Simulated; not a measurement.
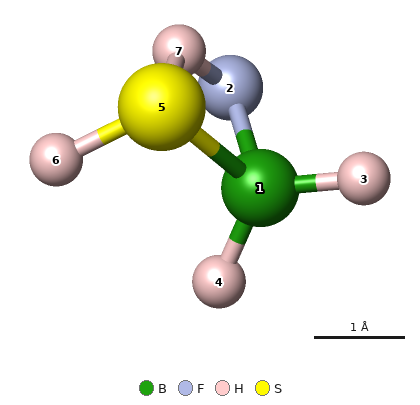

Fig. 1: The input geometry (ball-and-stick view, seen at a tilt; atoms are numbered from 1 in the order of the input). Bond lengths as drawn: B–F 1.59 Å, B–H 1.20 Å, B–S 1.97 Å, F–H 1.15 Å and H–S 1.35 to 1.65 Å.

BH$_{4}$SF: molecular dynamics (part 1 of 3)

BH$_{4}$SF, computed with RKS PBE0/def2-SVP.

It belongs to a series of runs on one base structure; here: dynamics from the highest image of the converged band. Figures and captions count atoms from 1; the log counts them from 0 in places.

**Output**
```
Engine: dft, x86_64-unknown-linux-gnu
Functional definition: PBE0
  parameter a = 0.25
  parameter kappa = 0.804
  parameter beta = 0.06672455060314922
  exchange = (1 - a)*pbe_x(kappa = kappa, mu = beta*pi^2/3) + a*exact_x
  correlation = pbe_c(beta = beta)
703 factors; integrals over basis functions are off by at most 3.4e-4 eV
mean field evaluation 1: about -14278.9563 eV, gradient 2.2e1 eV
mean field evaluation 2: about -14278.7989 eV, gradient 2.7e1 eV
mean field evaluation 4: about -14280.1564 eV, gradient 1.1e0 eV
mean field evaluation 8: about -14280.1935 eV, gradient 2.6e-2 eV
mean field -14280.19350641 eV, -524.7874318976 hartree, gradient 2.6e-5 eV, S^2 0.000000; 0 other end points of the search recorded, 0 dependent functions left out
the calculation of the forces begins
reference -14280.19352718 eV, -524.7874326611 hartree; 17, 17 occupied and 49, 49 virtual orbitals, 703 factors
md step     0: t =     0.00 fs  T =   300.0 K  F+E_penalty+E_count = -14280.19350641 eV  E_kin = 0.193890 eV  conserved = -14279.99961641 eV  (23 SCF iters)
these checks for a lower state are left out or cut short: starts, cluster_reference, orbital_swaps, neighbouring_geometries, increment
703 factors; integrals over basis functions are off by at most 3.4e-4 eV
mean field evaluation 16: about -14280.1560 eV, gradient 2.1e-3 eV
mean field -14280.18993545 eV, -524.7873006674 hartree, gradient 1.1e-5 eV, S^2 0.000000; 0 other end points of the search recorded, 0 dependent functions left out
the calculation of the forces begins
reference -14280.18995624 eV, -524.7873014313 hartree; 17, 17 occupied and 49, 49 virtual orbitals, 703 factors
md step     1: t =     0.50 fs  T =   294.5 K  F+E_penalty+E_count = -14280.18993545 eV  E_kin = 0.190364 eV  conserved = -14279.99957150 eV  (31 SCF iters)
[... from here on the SCF iterations and repeated set-up lines of each step are left out, up to the last step ...]
md step     2: t =     1.00 fs  T =   279.5 K  F+E_penalty+E_count = -14280.18010885 eV  E_kin = 0.180655 eV  conserved = -14279.99945391 eV  (31 SCF iters)
md step     3: t =     1.50 fs  T =   257.7 K  F+E_penalty+E_count = -14280.16585460 eV  E_kin = 0.166564 eV  conserved = -14279.99929018 eV  (31 SCF iters)
md step     4: t =     2.00 fs  T =   233.0 K  F+E_penalty+E_count = -14280.14971294 eV  E_kin = 0.150590 eV  conserved = -14279.99912285 eV  (31 SCF iters)
md step     5: t =     2.50 fs  T =   209.3 K  F+E_penalty+E_count = -14280.13427796 eV  E_kin = 0.135280 eV  conserved = -14279.99899754 eV  (31 SCF iters)
md step     6: t =     3.00 fs  T =   189.6 K  F+E_penalty+E_count = -14280.12149501 eV  E_kin = 0.122548 eV  conserved = -14279.99894659 eV  (31 SCF iters)
md step     7: t =     3.50 fs  T =   175.1 K  F+E_penalty+E_count = -14280.11216229 eV  E_kin = 0.113186 eV  conserved = -14279.99897664 eV  (31 SCF iters)
md step     8: t =     4.00 fs  T =   165.2 K  F+E_penalty+E_count = -14280.10582500 eV  E_kin = 0.106758 eV  conserved = -14279.99906695 eV  (31 SCF iters)
md step     9: t =     4.50 fs  T =   157.7 K  F+E_penalty+E_count = -14280.10108977 eV  E_kin = 0.101912 eV  conserved = -14279.99917812 eV  (31 SCF iters)
md step    10: t =     5.00 fs  T =   150.0 K  F+E_penalty+E_count = -14280.09621963 eV  E_kin = 0.096950 eV  conserved = -14279.99926931 eV  (31 SCF iters)
md step    11: t =     5.50 fs  T =   140.0 K  F+E_penalty+E_count = -14280.08976875 eV  E_kin = 0.090458 eV  conserved = -14279.99931104 eV  (31 SCF iters)
md step    12: t =     6.00 fs  T =   126.5 K  F+E_penalty+E_count = -14280.08104781 eV  E_kin = 0.081756 eV  conserved = -14279.99929228 eV  (31 SCF iters)
md step    13: t =     6.50 fs  T =   110.0 K  F+E_penalty+E_count = -14280.07031007 eV  E_kin = 0.071090 eV  conserved = -14279.99921968 eV  (31 SCF iters)
md step    14: t =     7.00 fs  T =    92.1 K  F+E_penalty+E_count = -14280.05866216 eV  E_kin = 0.059550 eV  conserved = -14279.99911193 eV  (31 SCF iters)
md step    15: t =     7.50 fs  T =    75.5 K  F+E_penalty+E_count = -14280.04777826 eV  E_kin = 0.048785 eV  conserved = -14279.99899338 eV  (25 SCF iters)
md step    16: t =     8.00 fs  T =    62.9 K  F+E_penalty+E_count = -14280.03951718 eV  E_kin = 0.040629 eV  conserved = -14279.99888863 eV  (24 SCF iters)
md step    17: t =     8.50 fs  T =    56.8 K  F+E_penalty+E_count = -14280.03553070 eV  E_kin = 0.036713 eV  conserved = -14279.99881816 eV  (24 SCF iters)
md step    18: t =     9.00 fs  T =    59.0 K  F+E_penalty+E_count = -14280.03693194 eV  E_kin = 0.038136 eV  conserved = -14279.99879610 eV  (23 SCF iters)
md step    19: t =     9.50 fs  T =    70.0 K  F+E_penalty+E_count = -14280.04406946 eV  E_kin = 0.045242 eV  conserved = -14279.99882783 eV  (23 SCF iters)
md step    20: t =    10.00 fs  T =    89.0 K  F+E_penalty+E_count = -14280.05644061 eV  E_kin = 0.057532 eV  conserved = -14279.99890907 eV  (24 SCF iters)
md step    21: t =    10.50 fs  T =   114.1 K  F+E_penalty+E_count = -14280.07276121 eV  E_kin = 0.073735 eV  conserved = -14279.99902626 eV  (24 SCF iters)
md step    22: t =    11.00 fs  T =   142.4 K  F+E_penalty+E_count = -14280.09118856 eV  E_kin = 0.092031 eV  conserved = -14279.99915711 eV  (31 SCF iters)
md step    23: t =    11.50 fs  T =   170.8 K  F+E_penalty+E_count = -14280.10967640 eV  E_kin = 0.110402 eV  conserved = -14279.99927445 eV  (31 SCF iters)
md step    24: t =    12.00 fs  T =   196.6 K  F+E_penalty+E_count = -14280.12640670 eV  E_kin = 0.127056 eV  conserved = -14279.99935091 eV  (31 SCF iters)
md step    25: t =    12.50 fs  T =   217.9 K  F+E_penalty+E_count = -14280.14021840 eV  E_kin = 0.140853 eV  conserved = -14279.99936569 eV  (31 SCF iters)
md step    26: t =    13.00 fs  T =   234.6 K  F+E_penalty+E_count = -14280.15092576 eV  E_kin = 0.151614 eV  conserved = -14279.99931150 eV  (31 SCF iters)
md step    27: t =    13.50 fs  T =   247.9 K  F+E_penalty+E_count = -14280.15941645 eV  E_kin = 0.160216 eV  conserved = -14279.99920076 eV  (31 SCF iters)
md step    28: t =    14.00 fs  T =   260.5 K  F+E_penalty+E_count = -14280.16744803 eV  E_kin = 0.168383 eV  conserved = -14279.99906503 eV  (31 SCF iters)
md step    29: t =    14.50 fs  T =   275.7 K  F+E_penalty+E_count = -14280.17715150 eV  E_kin = 0.178203 eV  conserved = -14279.99894800 eV  (31 SCF iters)
md step    30: t =    15.00 fs  T =   296.3 K  F+E_penalty+E_count = -14280.19036319 eV  E_kin = 0.191473 eV  conserved = -14279.99888971 eV  (31 SCF iters)
md step    31: t =    15.50 fs  T =   323.5 K  F+E_penalty+E_count = -14280.20801325 eV  E_kin = 0.209102 eV  conserved = -14279.99891107 eV  (31 SCF iters)
md step    32: t =    16.00 fs  T =   357.1 K  F+E_penalty+E_count = -14280.22980677 eV  E_kin = 0.230801 eV  conserved = -14279.99900538 eV  (31 SCF iters)
md step    33: t =    16.50 fs  T =   394.8 K  F+E_penalty+E_count = -14280.25432863 eV  E_kin = 0.255187 eV  conserved = -14279.99914120 eV  (25 SCF iters)
md step    34: t =    17.00 fs  T =   433.6 K  F+E_penalty+E_count = -14280.27952609 eV  E_kin = 0.280251 eV  conserved = -14279.99927550 eV  (30 SCF iters)
md step    35: t =    17.50 fs  T =   470.4 K  F+E_penalty+E_count = -14280.30337032 eV  E_kin = 0.304000 eV  conserved = -14279.99937010 eV  (30 SCF iters)
md step    36: t =    18.00 fs  T =   502.9 K  F+E_penalty+E_count = -14280.32445136 eV  E_kin = 0.325049 eV  conserved = -14279.99940269 eV  (30 SCF iters)
md step    37: t =    18.50 fs  T =   530.7 K  F+E_penalty+E_count = -14280.34233125 eV  E_kin = 0.342960 eV  conserved = -14279.99937088 eV  (29 SCF iters)
md step    38: t =    19.00 fs  T =   554.4 K  F+E_penalty+E_count = -14280.35759682 eV  E_kin = 0.358309 eV  conserved = -14279.99928747 eV  (30 SCF iters)
md step    39: t =    19.50 fs  T =   576.3 K  F+E_penalty+E_count = -14280.37166417 eV  E_kin = 0.372490 eV  conserved = -14279.99917457 eV  (30 SCF iters)
md step    40: t =    20.00 fs  T =   599.4 K  F+E_penalty+E_count = -14280.38643049 eV  E_kin = 0.387373 eV  conserved = -14279.99905721 eV  (30 SCF iters)
md step    41: t =    20.50 fs  T =   626.5 K  F+E_penalty+E_count = -14280.40387108 eV  E_kin = 0.404912 eV  conserved = -14279.99895898 eV  (30 SCF iters)
md step    42: t =    21.00 fs  T =   660.3 K  F+E_penalty+E_count = -14280.42565256 eV  E_kin = 0.426752 eV  conserved = -14279.99890035 eV  (30 SCF iters)
md step    43: t =    21.50 fs  T =   702.3 K  F+E_penalty+E_count = -14280.45280199 eV  E_kin = 0.453905 eV  conserved = -14279.99889690 eV  (30 SCF iters)
md step    44: t =    22.00 fs  T =   752.7 K  F+E_penalty+E_count = -14280.48545979 eV  E_kin = 0.486502 eV  conserved = -14279.99895749 eV  (29 SCF iters)
md step    45: t =    22.50 fs  T =   810.2 K  F+E_penalty+E_count = -14280.52274592 eV  E_kin = 0.523664 eV  conserved = -14279.99908224 eV  (30 SCF iters)
md step    46: t =    23.00 fs  T =   871.9 K  F+E_penalty+E_count = -14280.56277704 eV  E_kin = 0.563517 eV  conserved = -14279.99925971 eV  (30 SCF iters)
md step    47: t =    23.50 fs  T =   933.6 K  F+E_penalty+E_count = -14280.60287257 eV  E_kin = 0.603407 eV  conserved = -14279.99946517 eV  (30 SCF iters)
md step    48: t =    24.00 fs  T =   990.7 K  F+E_penalty+E_count = -14280.63996277 eV  E_kin = 0.640298 eV  conserved = -14279.99966447 eV  (30 SCF iters)
md step    49: t =    24.50 fs  T =  1038.7 K  F+E_penalty+E_count = -14280.67114804 eV  E_kin = 0.671330 eV  conserved = -14279.99981829 eV  (30 SCF iters)
md step    50: t =    25.00 fs  T =  1074.4 K  F+E_penalty+E_count = -14280.69430598 eV  E_kin = 0.694411 eV  conserved = -14279.99989492 eV  (25 SCF iters)
md step    51: t =    25.50 fs  T =  1096.5 K  F+E_penalty+E_count = -14280.70857479 eV  E_kin = 0.708695 eV  conserved = -14279.99988025 eV  (29 SCF iters)
md step    52: t =    26.00 fs  T =  1105.9 K  F+E_penalty+E_count = -14280.71454965 eV  E_kin = 0.714765 eV  conserved = -14279.99978479 eV  (30 SCF iters)
md step    53: t =    26.50 fs  T =  1105.4 K  F+E_penalty+E_count = -14280.71409102 eV  E_kin = 0.714448 eV  conserved = -14279.99964319 eV  (30 SCF iters)
md step    54: t =    27.00 fs  T =  1099.0 K  F+E_penalty+E_count = -14280.70977036 eV  E_kin = 0.710269 eV  conserved = -14279.99950149 eV  (29 SCF iters)
md step    55: t =    27.50 fs  T =  1090.4 K  F+E_penalty+E_count = -14280.70413539 eV  E_kin = 0.704734 eV  conserved = -14279.99940130 eV  (30 SCF iters)
md step    56: t =    28.00 fs  T =  1082.6 K  F+E_penalty+E_count = -14280.69905276 eV  E_kin = 0.699689 eV  conserved = -14279.99936367 eV  (30 SCF iters)
md step    57: t =    28.50 fs  T =  1076.9 K  F+E_penalty+E_count = -14280.69536818 eV  E_kin = 0.695986 eV  conserved = -14279.99938226 eV  (29 SCF iters)
md step    58: t =    29.00 fs  T =  1073.1 K  F+E_penalty+E_count = -14280.69298788 eV  E_kin = 0.693559 eV  conserved = -14279.99942866 eV  (28 SCF iters)
md step    59: t =    29.50 fs  T =  1070.4 K  F+E_penalty+E_count = -14280.69129763 eV  E_kin = 0.691829 eV  conserved = -14279.99946836 eV  (29 SCF iters)
md step    60: t =    30.00 fs  T =  1067.9 K  F+E_penalty+E_count = -14280.68968984 eV  E_kin = 0.690214 eV  conserved = -14279.99947597 eV  (28 SCF iters)
md step    61: t =    30.50 fs  T =  1065.3 K  F+E_penalty+E_count = -14280.68796828 eV  E_kin = 0.688525 eV  conserved = -14279.99944292 eV  (29 SCF iters)
md step    62: t =    31.00 fs  T =  1063.2 K  F+E_penalty+E_count = -14280.68650762 eV  E_kin = 0.687132 eV  conserved = -14279.99937585 eV  (29 SCF iters)
md step    63: t =    31.50 fs  T =  1062.8 K  F+E_penalty+E_count = -14280.68617222 eV  E_kin = 0.686880 eV  conserved = -14279.99929183 eV  (29 SCF iters)
md step    64: t =    32.00 fs  T =  1065.8 K  F+E_penalty+E_count = -14280.68806840 eV  E_kin = 0.688857 eV  conserved = -14279.99921150 eV  (29 SCF iters)
md step    65: t =    32.50 fs  T =  1073.9 K  F+E_penalty+E_count = -14280.69323478 eV  E_kin = 0.694082 eV  conserved = -14279.99915272 eV  (29 SCF iters)
md step    66: t =    33.00 fs  T =  1088.1 K  F+E_penalty+E_count = -14280.70236614 eV  E_kin = 0.703239 eV  conserved = -14279.99912737 eV  (29 SCF iters)
md step    67: t =    33.50 fs  T =  1108.6 K  F+E_penalty+E_count = -14280.71562272 eV  E_kin = 0.716481 eV  conserved = -14279.99914188 eV  (28 SCF iters)
md step    68: t =    34.00 fs  T =  1134.7 K  F+E_penalty+E_count = -14280.73252807 eV  E_kin = 0.733330 eV  conserved = -14279.99919799 eV  (25 SCF iters)
md step    69: t =    34.50 fs  T =  1164.6 K  F+E_penalty+E_count = -14280.75194547 eV  E_kin = 0.752653 eV  conserved = -14279.99929277 eV  (28 SCF iters)
md step    70: t =    35.00 fs  T =  1195.6 K  F+E_penalty+E_count = -14280.77213377 eV  E_kin = 0.772715 eV  conserved = -14279.99941855 eV  (28 SCF iters)
md step    71: t =    35.50 fs  T =  1224.4 K  F+E_penalty+E_count = -14280.79088857 eV  E_kin = 0.791328 eV  conserved = -14279.99956085 eV  (28 SCF iters)
md step    72: t =    36.00 fs  T =  1247.2 K  F+E_penalty+E_count = -14280.80578549 eV  E_kin = 0.806087 eV  conserved = -14279.99969879 eV  (28 SCF iters)
md step    73: t =    36.50 fs  T =  1260.6 K  F+E_penalty+E_count = -14280.81452698 eV  E_kin = 0.814722 eV  conserved = -14279.99980526 eV  (28 SCF iters)
md step    74: t =    37.00 fs  T =  1261.8 K  F+E_penalty+E_count = -14280.81537144 eV  E_kin = 0.815519 eV  conserved = -14279.99985238 eV  (27 SCF iters)
md step    75: t =    37.50 fs  T =  1249.8 K  F+E_penalty+E_count = -14280.80756451 eV  E_kin = 0.807745 eV  conserved = -14279.99981947 eV  (27 SCF iters)
md step    76: t =    38.00 fs  T =  1225.4 K  F+E_penalty+E_count = -14280.79164579 eV  E_kin = 0.791945 eV  conserved = -14279.99970105 eV  (27 SCF iters)
md step    77: t =    38.50 fs  T =  1191.4 K  F+E_penalty+E_count = -14280.76949856 eV  E_kin = 0.769982 eV  conserved = -14279.99951693 eV  (28 SCF iters)
md step    78: t =    39.00 fs  T =  1152.3 K  F+E_penalty+E_count = -14280.74404511 eV  E_kin = 0.744735 eV  conserved = -14279.99930993 eV  (27 SCF iters)
md step    79: t =    39.50 fs  T =  1113.2 K  F+E_penalty+E_count = -14280.71861050 eV  E_kin = 0.719489 eV  conserved = -14279.99912123 eV  (27 SCF iters)
md step    80: t =    40.00 fs  T =  1078.7 K  F+E_penalty+E_count = -14280.69617571 eV  E_kin = 0.697178 eV  conserved = -14279.99899780 eV  (28 SCF iters)
md step    81: t =    40.50 fs  T =  1051.7 K  F+E_penalty+E_count = -14280.67869656 eV  E_kin = 0.679736 eV  conserved = -14279.99896048 eV  (27 SCF iters)
md step    82: t =    41.00 fs  T =  1033.2 K  F+E_penalty+E_count = -14280.66677734 eV  E_kin = 0.667774 eV  conserved = -14279.99900286 eV  (28 SCF iters)
md step    83: t =    41.50 fs  T =  1022.2 K  F+E_penalty+E_count = -14280.65976153 eV  E_kin = 0.660665 eV  conserved = -14279.99909658 eV  (28 SCF iters)
md step    84: t =    42.00 fs  T =  1016.5 K  F+E_penalty+E_count = -14280.65616292 eV  E_kin = 0.656959 eV  conserved = -14279.99920437 eV  (27 SCF iters)
md step    85: t =    42.50 fs  T =  1013.4 K  F+E_penalty+E_count = -14280.65424419 eV  E_kin = 0.654951 eV  conserved = -14279.99929312 eV  (28 SCF iters)
md step    86: t =    43.00 fs  T =  1010.7 K  F+E_penalty+E_count = -14280.65254191 eV  E_kin = 0.653201 eV  conserved = -14279.99934103 eV  (28 SCF iters)
md step    87: t =    43.50 fs  T =  1007.1 K  F+E_penalty+E_count = -14280.65021225 eV  E_kin = 0.650871 eV  conserved = -14279.99934144 eV  (24 SCF iters)
md step    88: t =    44.00 fs  T =  1002.4 K  F+E_penalty+E_count = -14280.64715429 eV  E_kin = 0.647855 eV  conserved = -14279.99929914 eV  (28 SCF iters)
md step    89: t =    44.50 fs  T =   997.6 K  F+E_penalty+E_count = -14280.64394602 eV  E_kin = 0.644719 eV  conserved = -14279.99922709 eV  (27 SCF iters)
md step    90: t =    45.00 fs  T =   994.1 K  F+E_penalty+E_count = -14280.64164692 eV  E_kin = 0.642504 eV  conserved = -14279.99914257 eV  (27 SCF iters)
md step    91: t =    45.50 fs  T =   994.1 K  F+E_penalty+E_count = -14280.64152457 eV  E_kin = 0.642460 eV  conserved = -14279.99906479 eV  (28 SCF iters)
md step    92: t =    46.00 fs  T =   999.1 K  F+E_penalty+E_count = -14280.64474936 eV  E_kin = 0.645737 eV  conserved = -14279.99901280 eV  (28 SCF iters)
md step    93: t =    46.50 fs  T =  1010.5 K  F+E_penalty+E_count = -14280.65209684 eV  E_kin = 0.653095 eV  conserved = -14279.99900215 eV  (28 SCF iters)
md step    94: t =    47.00 fs  T =  1028.4 K  F+E_penalty+E_count = -14280.66370292 eV  E_kin = 0.664661 eV  conserved = -14279.99904186 eV  (28 SCF iters)
md step    95: t =    47.50 fs  T =  1051.8 K  F+E_penalty+E_count = -14280.67892366 eV  E_kin = 0.679791 eV  conserved = -14279.99913240 eV  (28 SCF iters)
md step    96: t =    48.00 fs  T =  1078.6 K  F+E_penalty+E_count = -14280.69634589 eV  E_kin = 0.697085 eV  conserved = -14279.99926105 eV  (28 SCF iters)
md step    97: t =    48.50 fs  T =  1105.7 K  F+E_penalty+E_count = -14280.71398876 eV  E_kin = 0.714585 eV  conserved = -14279.99940364 eV  (28 SCF iters)
md step    98: t =    49.00 fs  T =  1129.7 K  F+E_penalty+E_count = -14280.72967667 eV  E_kin = 0.730154 eV  conserved = -14279.99952286 eV  (28 SCF iters)
md step    99: t =    49.50 fs  T =  1148.0 K  F+E_penalty+E_count = -14280.74155152 eV  E_kin = 0.741951 eV  conserved = -14279.99960008 eV  (28 SCF iters)
md step   100: t =    50.00 fs  T =  1158.7 K  F+E_penalty+E_count = -14280.74850675 eV  E_kin = 0.748897 eV  conserved = -14279.99960934 eV  (28 SCF iters)
md step   101: t =    50.50 fs  T =  1161.9 K  F+E_penalty+E_count = -14280.75050628 eV  E_kin = 0.750956 eV  conserved = -14279.99955051 eV  (27 SCF iters)
md step   102: t =    51.00 fs  T =  1159.1 K  F+E_penalty+E_count = -14280.74856895 eV  E_kin = 0.749123 eV  conserved = -14279.99944577 eV  (28 SCF iters)
md step   103: t =    51.50 fs  T =  1152.9 K  F+E_penalty+E_count = -14280.74442309 eV  E_kin = 0.745091 eV  conserved = -14279.99933192 eV  (28 SCF iters)
md step   104: t =    52.00 fs  T =  1146.0 K  F+E_penalty+E_count = -14280.73993323 eV  E_kin = 0.740685 eV  conserved = -14279.99924801 eV  (28 SCF iters)
md step   105: t =    52.50 fs  T =  1140.8 K  F+E_penalty+E_count = -14280.73650202 eV  E_kin = 0.737283 eV  conserved = -14279.99921884 eV  (25 SCF iters)
md step   106: t =    53.00 fs  T =  1137.9 K  F+E_penalty+E_count = -14280.73467667 eV  E_kin = 0.735428 eV  conserved = -14279.99924844 eV  (28 SCF iters)
md step   107: t =    53.50 fs  T =  1136.9 K  F+E_penalty+E_count = -14280.73408128 eV  E_kin = 0.734761 eV  conserved = -14279.99932040 eV  (29 SCF iters)
md step   108: t =    54.00 fs  T =  1136.1 K  F+E_penalty+E_count = -14280.73366307 eV  E_kin = 0.734256 eV  conserved = -14279.99940673 eV  (28 SCF iters)
md step   109: t =    54.50 fs  T =  1133.6 K  F+E_penalty+E_count = -14280.73212321 eV  E_kin = 0.732645 eV  conserved = -14279.99947829 eV  (28 SCF iters)
md step   110: t =    55.00 fs  T =  1127.7 K  F+E_penalty+E_count = -14280.72837287 eV  E_kin = 0.728860 eV  conserved = -14279.99951265 eV  (28 SCF iters)
md step   111: t =    55.50 fs  T =  1117.7 K  F+E_penalty+E_count = -14280.72189176 eV  E_kin = 0.722394 eV  conserved = -14279.99949807 eV  (29 SCF iters)
md step   112: t =    56.00 fs  T =  1104.0 K  F+E_penalty+E_count = -14280.71292651 eV  E_kin = 0.713494 eV  conserved = -14279.99943294 eV  (28 SCF iters)
md step   113: t =    56.50 fs  T =  1088.0 K  F+E_penalty+E_count = -14280.70252183 eV  E_kin = 0.703197 eV  conserved = -14279.99932513 eV  (28 SCF iters)
```

The PBE0/def2-SVP dynamics run behind this (7 atoms in its input) needed 3.3 min on one thread of Intel Xeon 6975P-C (Granite Rapids), with a peak memory of 0.13 GiB. Launch command: `dft run input.yaml --threads 1 --pin off --max-ram 2048MiB --backend cpu --events-out ev --progress --plain --runs-dir out`. The host was shared, and the program was a development build.
